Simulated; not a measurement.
**NiSeS: single-point calculation (part 1 of 2)**

The run: single-point calculation of NiSeS (P1, 12 atoms in the cell). Method and program: DFT PBE, scalar-relativistic, plane waves, PAW, spin-polarised.

The structure was built on a prototype by a generator; it need not be a known phase. Figures and captions count atoms from 1; the log counts them from 0 in places.

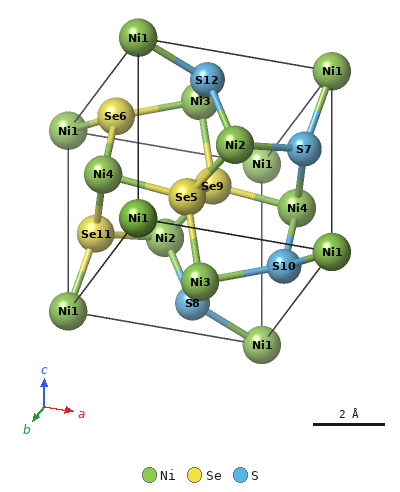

**Figure 1.** The input geometry (ball-and-stick view of the cell of the calculation, seen at an oblique angle; atoms are numbered from 1 in the order of the input).

**The input**
```yaml
crystal:
  lattice:
    - [5.8251, 0.0, 0.0]
    - [0.0, 5.8251, 0.0]
    - [0.0, 0.0, 5.8251]
  atoms:
    - { symbol: Ni, position: [0.0, 0.0, 0.0], spin: 2.0 }
    - { symbol: Ni, position: [0.5, 0.0, 0.5], spin: 2.0 }
    - { symbol: Ni, position: [0.5, 0.5, 0.0], spin: 2.0 }
    - { symbol: Ni, position: [0.0, 0.5, 0.5], spin: 2.0 }
    - { symbol: Se, position: [0.3955, 0.3955, 0.3955] }
    - { symbol: Se, position: [0.1045, 0.6045, 0.8955] }
    - { symbol: S, position: [0.8955, 0.1045, 0.6045] }
    - { symbol: S, position: [0.6045, 0.8955, 0.1045] }
    - { symbol: Se, position: [0.6045, 0.6045, 0.6045] }
    - { symbol: S, position: [0.8955, 0.3955, 0.1045] }
    - { symbol: Se, position: [0.1045, 0.8955, 0.3955] }
    - { symbol: S, position: [0.3955, 0.1045, 0.8955] }
basis:
  ecutwfc: 420
kpoints:
  mp_grid: { grid: [4, 4, 4] }
hamiltonian:
  xc: pbe
scf:
  occupations: { method: gaussian, width: 0.1 }
  lower_state_search: "off"
output:
  forces: true
  stress: true
  eigenvalues: true
  populations: true
magnetization:
  spin_polarized: true
```

Run on 8 threads of Intel Xeon (Sapphire Rapids), 32 GiB of memory available, shared host.

Launch command:
```bash
dft run input.yaml --threads 8 --pin off --max-ram 22528MiB --backend cpu --events-out ev --progress --plain --runs-dir out
```

**Output**
```
Engine: dft, x86_64-unknown-linux-gnu
Pseudopotentials: kind: paw
Pseudopotential: Ni, paw, valence charge 18, recommended cutoff 420 eV (normal), Ni.paw
Pseudopotential: Se, paw, valence charge 16, recommended cutoff 420 eV (normal), Se.paw
Pseudopotential: S, paw, valence charge 6, recommended cutoff 420 eV (normal), S.paw
Functional definition: PBE
  parameter kappa = 0.804
  parameter beta = 0.06672455060314922
  exchange = pbe_x(kappa = kappa, mu = beta*pi^2/3)
  correlation = pbe_c(beta = beta)
Crystal: 12 atoms, lattice volume = 197.656 Å³
Basis set: ecut = 420 eV, 3887 PW (Γ), exchange–correlation on 80×80×80 points (8 copies of the dense FFT grid, shifted against one another)
Bands: 101, of which v1, the nominal top of the filled ones, is band 80 counted from 1 (79 counted from 0)
Symmetry: 1 space group operations
Space group: P1 (ITA 1), of the structure as read, at distance tolerance 5.8e-5 Å
Magnetic group: BNS 1.1 (UNI 1), of the structure as read, at distance tolerance 5.8e-5 Å
k-points: 36 of 64 (time reversal used)
Non-local potential: Ni, projectors of the file, l = 0: 3, l = 1: 2, l = 2: 3, l = 3: 1
Non-local potential: Se, projectors of the file, l = 0: 2, l = 1: 2, l = 2: 3, l = 3: 1
Non-local potential: S, projectors of the file, l = 0: 2, l = 1: 2, l = 2: 2
PAW form: soft (Blöchl's): semilocal exchange-correlation on the pseudo side does not see the compensation charge
PAW one-centre angular grid: Ni, 590 points (default); XC on 64 Gauss nodes
PAW one-centre angular grid: Se, 590 points (default); XC on 64 Gauss nodes
PAW one-centre angular grid: S, 110 points (default); XC on 64 Gauss nodes
Initial density: superposition of atomic densities (chi_scale 0.1, normalization cell, long waves kept (reshape's long-wave potential 0.03 eV rms))
Starting moments: Σ|m| = 8 μB on 4 of 12 sites
Initial wavefunctions: pseudopotential atomic-orbital guess
Functional: x = pbe(κ = 0.804, μ = 0.2195149727645171), c = pbe(β = 0.06672455060314922)
SCF iter   1: F=—  HF=-48857.987998 eV  |F-HF|=—  |Δ(HF+E_count)|=         —  Δρ=2.28e-1 (↑2.81e-2 ↓2.28e-1)  dr2=9.94e1  dr2_m=2.42e1  M=1.134 μB ∫|m|=1.271 μB  β_m=0.30  ethr=3.10e-3  ⟨swp⟩=5.3  Hψ=24917  notcnv=0  defer=161
preconditioner: auto → Kerker (q_TF=auto, 2.634 Å⁻¹)  [metal: Δε(μ)=0.014 eV  Ē_g=10.746 eV  σ=0.100 eV  W_gap=0.08  n_scr=56 (ndim 8)  ℏωp=24.8 eV  f_vac=0.000  D(μ)=5.88/eV (n_scr^D=32)]
spin=Collinear: Kerker preconditioning applied to the charge; magnetization (m = ρ↑ − ρ↓) channel mixes plain (no charge-response kernel on spin).
SCF iter   2: F=—  HF=-48846.681728 eV  |F-HF|=—  |Δ(HF+E_count)|=    1.13e1  Δρ=9.51e-2 (↑9.51e-2 ↓4.83e-2)  dr2=6.23e0  dr2_m=7.45e0  M=4.291 μB ∫|m|=4.509 μB  β_m=0.30  ethr=3.10e-3  ⟨swp⟩=3.4  Hψ=16468  notcnv=0  defer=909
Mixer restart at iter 2: flushing history
spin-set hold released at iteration 2 (the charge has settled, or the pull on large starting moments outlasts its swing): the magnetisation degrees of freedom join the quasi-Newton model from the next iteration; the mixer history was flushed
SCF iter   3: F=—  HF=-48845.717882 eV  |F-HF|=—  |Δ(HF+E_count)|=   9.64e-1  Δρ=8.82e-2 (↑5.13e-2 ↓8.82e-2)  dr2=8.48e0  dr2_m=8.28e0  M=2.947 μB ∫|m|=3.151 μB  β_m=0.57  ethr=3.10e-3  ⟨swp⟩=2.8  Hψ=14695  notcnv=0  defer=934
SCF iter   4: F=—  HF=-48845.455573 eV  |F-HF|=—  |Δ(HF+E_count)|=   2.62e-1  Δρ=5.21e-2 (↑5.21e-2 ↓2.94e-2)  dr2=5.23e0  dr2_m=1.07e0  M=3.459 μB ∫|m|=3.627 μB  β_m=0.64  ethr=3.10e-3  ⟨swp⟩=3.0  Hψ=9689  notcnv=0  defer=934
SCF iter   5: F=—  HF=-48849.427668 eV  |F-HF|=—  |Δ(HF+E_count)|=    3.97e0  Δρ=1.45e-1 (↑1.38e-1 ↓1.45e-1)  dr2=1.47e2  dr2_m=9.20e-1  M=1.394 μB ∫|m|=1.592 μB  β_m=0.38  ethr=3.10e-3  ⟨swp⟩=3.0  Hψ=14651  notcnv=0  defer=934  recentre
SCF iter   6: F=—  HF=-48845.017951 eV  |F-HF|=—  |Δ(HF+E_count)|=    4.41e0  Δρ=2.02e-2 (↑1.36e-2 ↓2.02e-2)  dr2=1.85e0  dr2_m=4.19e-2  M=2.248 μB ∫|m|=2.367 μB  β_m=0.47  ethr=3.10e-3  ⟨swp⟩=3.0  Hψ=14968  notcnv=0  defer=934
SCF iter   7: F=—  HF=-48845.133651 eV  |F-HF|=—  |Δ(HF+E_count)|=   1.16e-1  Δρ=3.30e-2 (↑1.94e-2 ↓3.30e-2)  dr2=4.65e0  dr2_m=1.26e-1  M=2.088 μB ∫|m|=2.202 μB  β_m=0.38  ethr=1.16e-3  ⟨swp⟩=2.0  Hψ=10114  notcnv=0  defer=934  recentre
SCF iter   8: F=—  HF=-48844.988071 eV  |F-HF|=—  |Δ(HF+E_count)|=   1.46e-1  Δρ=1.01e-2 (↑7.15e-3 ↓1.01e-2)  dr2=4.75e-1  dr2_m=1.33e-2  M=2.039 μB ∫|m|=2.132 μB  β_m=0.44  ethr=1.16e-3  ⟨swp⟩=2.0  Hψ=8000  notcnv=0  defer=934
SCF iter   9: F=—  HF=-48845.039646 eV  |F-HF|=—  |Δ(HF+E_count)|=   5.16e-2  Δρ=1.94e-2 (↑1.17e-2 ↓1.94e-2)  dr2=1.68e0  dr2_m=3.68e-2  M=1.805 μB ∫|m|=1.886 μB  β_m=0.28  ethr=2.97e-4  ⟨swp⟩=2.0  Hψ=9647  notcnv=0  defer=934  recentre
SCF iter  10: F=—  HF=-48844.980744 eV  |F-HF|=—  |Δ(HF+E_count)|=   5.89e-2  Δρ=2.28e-3 (↑1.80e-3 ↓2.28e-3)  dr2=1.33e-2  dr2_m=3.99e-3  M=1.770 μB ∫|m|=1.841 μB  β_m=0.64  ethr=2.97e-4  ⟨swp⟩=2.0  Hψ=8202  notcnv=0  defer=934
SCF iter  11: F=—  HF=-48844.988247 eV  |F-HF|=—  |Δ(HF+E_count)|=   7.50e-3  Δρ=2.33e-3 (↑1.65e-3 ↓2.33e-3)  dr2=1.50e-2  dr2_m=3.15e-3  M=1.552 μB ∫|m|=1.609 μB  β_m=0.64  ethr=8.29e-6  ⟨swp⟩=2.0  Hψ=9034  notcnv=0  defer=934
SCF iter  12: F=—  HF=-48845.004537 eV  |F-HF|=—  |Δ(HF+E_count)|=   1.63e-2  Δρ=7.78e-3 (↑5.47e-3 ↓7.78e-3)  dr2=3.19e-1  dr2_m=2.92e-3  M=1.301 μB ∫|m|=1.343 μB  β_m=0.46  ethr=8.29e-6  ⟨swp⟩=2.0  Hψ=11931  notcnv=0  defer=934  recentre
SCF iter  13: F=—  HF=-48844.991494 eV  |F-HF|=—  |Δ(HF+E_count)|=   1.30e-2  Δρ=1.64e-3 (↑6.12e-4 ↓1.64e-3)  dr2=7.60e-3  dr2_m=1.06e-3  M=1.303 μB ∫|m|=1.348 μB  β_m=0.73  ethr=8.29e-6  ⟨swp⟩=2.0  Hψ=13023  notcnv=0  defer=934
SCF iter  14: F=—  HF=-48844.992385 eV  |F-HF|=—  |Δ(HF+E_count)|=   8.91e-4  Δρ=1.31e-3 (↑1.31e-3 ↓1.20e-3)  dr2=8.77e-3  dr2_m=7.70e-4  M=1.199 μB ∫|m|=1.241 μB  β_m=0.67  ethr=4.75e-6  ⟨swp⟩=1.8  Hψ=7991  notcnv=0  defer=934
SCF iter  15: F=—  HF=-48844.998245 eV  |F-HF|=—  |Δ(HF+E_count)|=   5.86e-3  Δρ=5.51e-3 (↑4.40e-3 ↓5.51e-3)  dr2=1.73e-1  dr2_m=1.26e-3  M=1.001 μB ∫|m|=1.038 μB  β_m=0.45  ethr=4.75e-6  ⟨swp⟩=2.0  Hψ=12371  notcnv=0  defer=934  recentre
SCF iter  16: F=—  HF=-48844.993280 eV  |F-HF|=—  |Δ(HF+E_count)|=   4.96e-3  Δρ=1.43e-3 (↑1.31e-3 ↓1.43e-3)  dr2=1.10e-2  dr2_m=8.45e-4  M=0.995 μB ∫|m|=1.033 μB  β_m=0.61  ethr=4.75e-6  ⟨swp⟩=2.0  Hψ=12305  notcnv=0  defer=934
SCF iter  17: F=—  HF=-48844.995875 eV  |F-HF|=—  |Δ(HF+E_count)|=   2.59e-3  Δρ=3.70e-3 (↑2.56e-3 ↓3.70e-3)  dr2=6.64e-2  dr2_m=1.74e-3  M=0.841 μB ∫|m|=0.950 μB  β_m=0.13  ethr=4.75e-6  ⟨swp⟩=2.0  Hψ=9846  notcnv=0  defer=934  recentre
SCF iter  18: F=—  HF=-48844.993727 eV  |F-HF|=—  |Δ(HF+E_count)|=   2.15e-3  Δρ=1.47e-3 (↑5.88e-4 ↓1.47e-3)  dr2=3.64e-3  dr2_m=1.20e-3  M=0.956 μB ∫|m|=1.011 μB  β_m=0.57  ethr=4.75e-6  ⟨swp⟩=2.0  Hψ=9768  notcnv=0  defer=934
SCF iter  19: F=—  HF=-48844.995061 eV  |F-HF|=—  |Δ(HF+E_count)|=   1.33e-3  Δρ=2.18e-3 (↑5.50e-4 ↓2.18e-3)  dr2=1.01e-2  dr2_m=1.97e-3  M=0.828 μB ∫|m|=1.022 μB  β_m=0.26  ethr=2.27e-6  ⟨swp⟩=2.0  Hψ=8204  notcnv=0  defer=934
SCF iter  20: F=—  HF=-48844.996865 eV  |F-HF|=—  |Δ(HF+E_count)|=   1.80e-3  Δρ=2.58e-3 (↑2.58e-3 ↓7.24e-4)  dr2=1.45e-2  dr2_m=3.29e-3  M=0.741 μB ∫|m|=1.106 μB  β_m=0.89  ethr=2.27e-6  ⟨swp⟩=1.9  Hψ=9471  notcnv=0  defer=934
SCF iter  21: F=—  HF=-48844.996266 eV  |F-HF|=—  |Δ(HF+E_count)|=   5.99e-4  Δρ=2.45e-3 (↑2.45e-3 ↓9.02e-4)  dr2=1.36e-2  dr2_m=2.90e-3  M=0.795 μB ∫|m|=1.087 μB  β_m=0.95  ethr=2.27e-6  ⟨swp⟩=1.5  Hψ=6901  notcnv=0  defer=934
SCF iter  22: F=—  HF=-48844.995710 eV  |F-HF|=—  |Δ(HF+E_count)|=   5.56e-4  Δρ=1.50e-3 (↑1.50e-3 ↓1.28e-3)  dr2=3.30e-3  dr2_m=2.71e-3  M=0.827 μB ∫|m|=1.084 μB  β_m=0.32  ethr=2.27e-6  ⟨swp⟩=1.2  Hψ=6482  notcnv=0  defer=934
SCF iter  23: F=—  HF=-48844.996471 eV  |F-HF|=—  |Δ(HF+E_count)|=   7.61e-4  Δρ=1.53e-3 (↑1.53e-3 ↓1.03e-3)  dr2=8.31e-4  dr2_m=2.91e-3  M=0.804 μB ∫|m|=1.134 μB  β_m=0.70  ethr=2.07e-6  ⟨swp⟩=1.8  Hψ=7100  notcnv=0  defer=934
SCF iter  24: F=—  HF=-48844.995191 eV  |F-HF|=—  |Δ(HF+E_count)|=   1.28e-3  Δρ=1.54e-3 (↑1.54e-3 ↓7.82e-4)  dr2=2.29e-3  dr2_m=2.03e-3  M=0.897 μB ∫|m|=1.083 μB  β_m=0.99  ethr=5.19e-7  ⟨swp⟩=2.0  Hψ=10688  notcnv=0  defer=934
SCF iter  25: F=—  HF=-48844.995547 eV  |F-HF|=—  |Δ(HF+E_count)|=   3.57e-4  Δρ=1.74e-3 (↑1.74e-3 ↓1.04e-3)  dr2=5.09e-3  dr2_m=2.41e-3  M=0.893 μB ∫|m|=1.107 μB  β_m=0.28  ethr=5.19e-7  ⟨swp⟩=2.0  Hψ=8040  notcnv=0  defer=934
SCF iter  26: F=—  HF=-48844.996185 eV  |F-HF|=—  |Δ(HF+E_count)|=   6.37e-4  Δρ=1.32e-3 (↑1.30e-3 ↓1.32e-3)  dr2=7.48e-4  dr2_m=2.90e-3  M=0.854 μB ∫|m|=1.141 μB  β_m=1.00  ethr=5.19e-7  ⟨swp⟩=2.0  Hψ=9830  notcnv=0  defer=934
SCF iter  27: F=—  HF=-48844.998015 eV  |F-HF|=—  |Δ(HF+E_count)|=   1.83e-3  Δρ=2.05e-3 (↑1.21e-3 ↓2.05e-3)  dr2=4.45e-3  dr2_m=4.05e-3  M=0.814 μB ∫|m|=1.232 μB  β_m=1.00  ethr=4.68e-7  ⟨swp⟩=2.0  Hψ=11845  notcnv=0  defer=934
SCF iter  28: F=—  HF=-48845.000315 eV  |F-HF|=—  |Δ(HF+E_count)|=   2.30e-3  Δρ=2.44e-3 (↑2.44e-3 ↓1.38e-3)  dr2=7.37e-3  dr2_m=5.32e-3  M=0.811 μB ∫|m|=1.370 μB  β_m=0.14  ethr=4.68e-7  ⟨swp⟩=2.0  Hψ=12141  notcnv=0  defer=934
SCF iter  29: F=—  HF=-48844.999031 eV  |F-HF|=—  |Δ(HF+E_count)|=   1.28e-3  Δρ=1.56e-3 (↑1.56e-3 ↓1.49e-3)  dr2=6.69e-5  dr2_m=4.18e-3  M=0.842 μB ∫|m|=1.325 μB  β_m=0.40  ethr=4.68e-7  ⟨swp⟩=2.0  Hψ=9933  notcnv=0  defer=934
SCF iter  30: F=—  HF=-48844.996595 eV  |F-HF|=—  |Δ(HF+E_count)|=   2.44e-3  Δρ=1.63e-3 (↑1.63e-3 ↓9.78e-4)  dr2=1.21e-3  dr2_m=2.99e-3  M=0.874 μB ∫|m|=1.186 μB  β_m=1.00  ethr=4.18e-8  ⟨swp⟩=3.0  Hψ=13345  notcnv=0  defer=934
SCF iter  31: F=—  HF=-48844.993979 eV  |F-HF|=—  |Δ(HF+E_count)|=   2.62e-3  Δρ=1.32e-3 (↑1.09e-3 ↓1.32e-3)  dr2=4.99e-3  dr2_m=1.46e-3  M=0.913 μB ∫|m|=0.986 μB  β_m=0.92  ethr=4.18e-8  ⟨swp⟩=3.0  Hψ=14383  notcnv=0  defer=934
SCF iter  32: F=—  HF=-48844.992355 eV  |F-HF|=—  |Δ(HF+E_count)|=   1.62e-3  Δρ=1.25e-3 (↑1.25e-3 ↓8.54e-4)  dr2=7.97e-3  dr2_m=1.91e-4  M=1.022 μB ∫|m|=1.054 μB  β_m=0.99  ethr=4.18e-8  ⟨swp⟩=3.0  Hψ=15812  notcnv=0  defer=934
SCF iter  33: F=—  HF=-48844.991898 eV  |F-HF|=—  |Δ(HF+E_count)|=   4.57e-4  Δρ=6.66e-4 (↑6.66e-4 ↓3.54e-4)  dr2=1.77e-3  dr2_m=1.15e-4  M=1.038 μB ∫|m|=1.070 μB  β_m=0.99  ethr=4.18e-8  ⟨swp⟩=2.1  Hψ=12377  notcnv=0  defer=934
SCF iter  34: F=—  HF=-48844.991784 eV  |F-HF|=—  |Δ(HF+E_count)|=   1.14e-4  Δρ=5.82e-4 (↑5.82e-4 ↓3.89e-4)  dr2=1.53e-3  dr2_m=1.00e-4  M=1.042 μB ∫|m|=1.073 μB  β_m=1.00  ethr=4.18e-8  ⟨swp⟩=2.0  Hψ=12234  notcnv=0  defer=934
SCF iter  35: F=—  HF=-48844.991805 eV  |F-HF|=—  |Δ(HF+E_count)|=   2.15e-5  Δρ=6.76e-4 (↑6.76e-4 ↓5.75e-4)  dr2=2.62e-3  dr2_m=1.12e-4  M=1.043 μB ∫|m|=1.075 μB  β_m=1.00  ethr=4.18e-8  ⟨swp⟩=1.9  Hψ=7311  notcnv=0  defer=934
SCF iter  36: F=—  HF=-48844.991817 eV  |F-HF|=—  |Δ(HF+E_count)|=   1.17e-5  Δρ=7.19e-4 (↑7.19e-4 ↓5.98e-4)  dr2=2.97e-3  dr2_m=1.08e-4  M=1.045 μB ∫|m|=1.077 μB  β_m=0.94  ethr=4.18e-8  ⟨swp⟩=1.4  Hψ=6461  notcnv=0  defer=934
SCF iter  37: F=—  HF=-48844.991768 eV  |F-HF|=—  |Δ(HF+E_count)|=   4.89e-5  Δρ=4.20e-4 (↑2.74e-4 ↓4.20e-4)  dr2=2.84e-4  dr2_m=1.52e-4  M=1.033 μB ∫|m|=1.065 μB  β_m=0.49  ethr=4.18e-8  ⟨swp⟩=2.0  Hψ=11980  notcnv=0  defer=934
SCF iter  38: F=—  HF=-48844.991761 eV  |F-HF|=—  |Δ(HF+E_count)|=   6.65e-6  Δρ=3.89e-4 (↑1.96e-4 ↓3.89e-4)  dr2=1.20e-4  dr2_m=1.36e-4  M=1.032 μB ∫|m|=1.063 μB  β_m=0.77  ethr=4.18e-8  ⟨swp⟩=2.0  Hψ=11827  notcnv=0  defer=934
SCF iter  39: F=—  HF=-48844.991830 eV  |F-HF|=—  |Δ(HF+E_count)|=   6.91e-5  Δρ=3.47e-4 (↑1.91e-4 ↓3.47e-4)  dr2=6.83e-5  dr2_m=1.24e-4  M=1.020 μB ∫|m|=1.050 μB  β_m=0.76  ethr=4.18e-8  ⟨swp⟩=2.0  Hψ=12220  notcnv=0  defer=934
SCF iter  40: F=—  HF=-48844.991962 eV  |F-HF|=—  |Δ(HF+E_count)|=   1.32e-4  Δρ=5.13e-4 (↑1.53e-4 ↓5.13e-4)  dr2=3.67e-4  dr2_m=1.65e-4  M=1.011 μB ∫|m|=1.042 μB  β_m=0.75  ethr=4.18e-8  ⟨swp⟩=2.0  Hψ=12191  notcnv=0  defer=934  recentre
SCF iter  41: F=—  HF=-48844.991966 eV  |F-HF|=—  |Δ(HF+E_count)|=   4.21e-6  Δρ=3.62e-4 (↑2.44e-4 ↓3.62e-4)  dr2=6.37e-5  dr2_m=1.56e-4  M=1.008 μB ∫|m|=1.039 μB  β_m=0.90  ethr=4.18e-8  ⟨swp⟩=1.9  Hψ=7177  notcnv=0  defer=934
SCF iter  42: F=—  HF=-48844.992157 eV  |F-HF|=—  |Δ(HF+E_count)|=   1.91e-4  Δρ=5.27e-4 (↑2.22e-4 ↓5.27e-4)  dr2=1.71e-4  dr2_m=2.51e-4  M=1.004 μB ∫|m|=1.036 μB  β_m=1.00  ethr=3.98e-8  ⟨swp⟩=2.0  Hψ=12132  notcnv=0  defer=934
SCF iter  43: F=—  HF=-48844.992147 eV  |F-HF|=—  |Δ(HF+E_count)|=   1.04e-5  Δρ=6.41e-4 (↑1.31e-4 ↓6.41e-4)  dr2=5.77e-4  dr2_m=2.37e-4  M=1.001 μB ∫|m|=1.032 μB  β_m=0.51  ethr=3.98e-8  ⟨swp⟩=2.0  Hψ=7808  notcnv=0  defer=934
SCF iter  44: F=—  HF=-48844.992207 eV  |F-HF|=—  |Δ(HF+E_count)|=   5.97e-5  Δρ=3.89e-4 (↑3.70e-4 ↓3.89e-4)  dr2=4.63e-5  dr2_m=2.48e-4  M=0.988 μB ∫|m|=1.019 μB  β_m=0.23  ethr=3.98e-8  ⟨swp⟩=2.0  Hψ=11789  notcnv=0  defer=934
SCF iter  45: F=—  HF=-48844.992119 eV  |F-HF|=—  |Δ(HF+E_count)|=   8.78e-5  Δρ=3.50e-4 (↑3.30e-4 ↓3.50e-4)  dr2=7.54e-6  dr2_m=2.07e-4  M=0.990 μB ∫|m|=1.021 μB  β_m=1.00  ethr=2.89e-8  ⟨swp⟩=2.0  Hψ=10145  notcnv=0  defer=934
SCF iter  46: F=—  HF=-48844.991889 eV  |F-HF|=—  |Δ(HF+E_count)|=   2.30e-4  Δρ=4.77e-4 (↑1.96e-4 ↓4.77e-4)  dr2=3.79e-4  dr2_m=1.47e-4  M=1.010 μB ∫|m|=1.041 μB  β_m=0.58  ethr=4.71e-9  ⟨swp⟩=3.0  Hψ=14290  notcnv=0  defer=934
SCF iter  47: F=—  HF=-48844.992092 eV  |F-HF|=—  |Δ(HF+E_count)|=   2.03e-4  Δρ=3.44e-4 (↑3.23e-4 ↓3.44e-4)  dr2=2.04e-5  dr2_m=1.96e-4  M=0.989 μB ∫|m|=1.020 μB  β_m=1.00  ethr=4.71e-9  ⟨swp⟩=3.0  Hψ=14196  notcnv=0  defer=934
SCF iter  48: F=—  HF=-48844.991859 eV  |F-HF|=—  |Δ(HF+E_count)|=   2.33e-4  Δρ=4.13e-4 (↑1.63e-4 ↓4.13e-4)  dr2=2.16e-4  dr2_m=1.25e-4  M=1.011 μB ∫|m|=1.041 μB  β_m=0.39  ethr=4.71e-9  ⟨swp⟩=3.0  Hψ=14182  notcnv=0  defer=934
SCF iter  49: F=—  HF=-48844.992020 eV  |F-HF|=—  |Δ(HF+E_count)|=   1.61e-4  Δρ=3.64e-4 (↑2.63e-4 ↓3.64e-4)  dr2=3.35e-5  dr2_m=1.75e-4  M=0.997 μB ∫|m|=1.028 μB  β_m=1.00  ethr=4.71e-9  ⟨swp⟩=3.0  Hψ=13576  notcnv=0  defer=934
SCF iter  50: F=—  HF=-48844.991774 eV  |F-HF|=—  |Δ(HF+E_count)|=   2.47e-4  Δρ=4.23e-4 (↑1.72e-4 ↓4.23e-4)  dr2=3.53e-4  dr2_m=9.98e-5  M=1.020 μB ∫|m|=1.050 μB  β_m=0.35  ethr=4.71e-9  ⟨swp⟩=3.0  Hψ=14328  notcnv=0  defer=934
SCF iter  51: F=—  HF=-48844.991955 eV  |F-HF|=—  |Δ(HF+E_count)|=   1.82e-4  Δρ=3.76e-4 (↑1.94e-4 ↓3.76e-4)  dr2=7.04e-5  dr2_m=1.44e-4  M=0.994 μB ∫|m|=1.024 μB  β_m=1.00  ethr=4.71e-9  ⟨swp⟩=3.0  Hψ=14119  notcnv=0  defer=934
SCF iter  52: F=—  HF=-48844.991708 eV  |F-HF|=—  |Δ(HF+E_count)|=   2.47e-4  Δρ=3.60e-4 (↑3.60e-4 ↓2.42e-4)  dr2=5.01e-4  dr2_m=4.45e-5  M=1.009 μB ∫|m|=1.039 μB  β_m=0.61  ethr=4.71e-9  ⟨swp⟩=3.0  Hψ=16144  notcnv=0  defer=934
SCF iter  53: F=—  HF=-48844.991853 eV  |F-HF|=—  |Δ(HF+E_count)|=   1.46e-4  Δρ=2.49e-4 (↑2.42e-4 ↓2.49e-4)  dr2=5.23e-5  dr2_m=9.65e-5  M=0.993 μB ∫|m|=1.022 μB  β_m=1.00  ethr=4.71e-9  ⟨swp⟩=3.0  Hψ=14257  notcnv=0  defer=934
SCF iter  54: F=—  HF=-48844.991964 eV  |F-HF|=—  |Δ(HF+E_count)|=   1.11e-4  Δρ=4.06e-4 (↑1.99e-4 ↓4.06e-4)  dr2=1.20e-4  dr2_m=1.56e-4  M=0.978 μB ∫|m|=1.007 μB  β_m=1.00  ethr=4.71e-9  ⟨swp⟩=2.6  Hψ=12434  notcnv=0  defer=934
SCF iter  55: F=—  HF=-48844.991903 eV  |F-HF|=—  |Δ(HF+E_count)|=   6.08e-5  Δρ=3.96e-4 (↑1.70e-4 ↓3.96e-4)  dr2=1.53e-4  dr2_m=1.31e-4  M=0.975 μB ∫|m|=1.004 μB  β_m=1.00  ethr=4.71e-9  ⟨swp⟩=2.0  Hψ=12236  notcnv=0  defer=934
```

Cost: the PBE single point behind this (12 atoms in its input) took 4.7 min of wall time on 8 threads of Intel Xeon Platinum 8488C (Sapphire Rapids). The machine was shared, so the time is rough. The program was a development build.
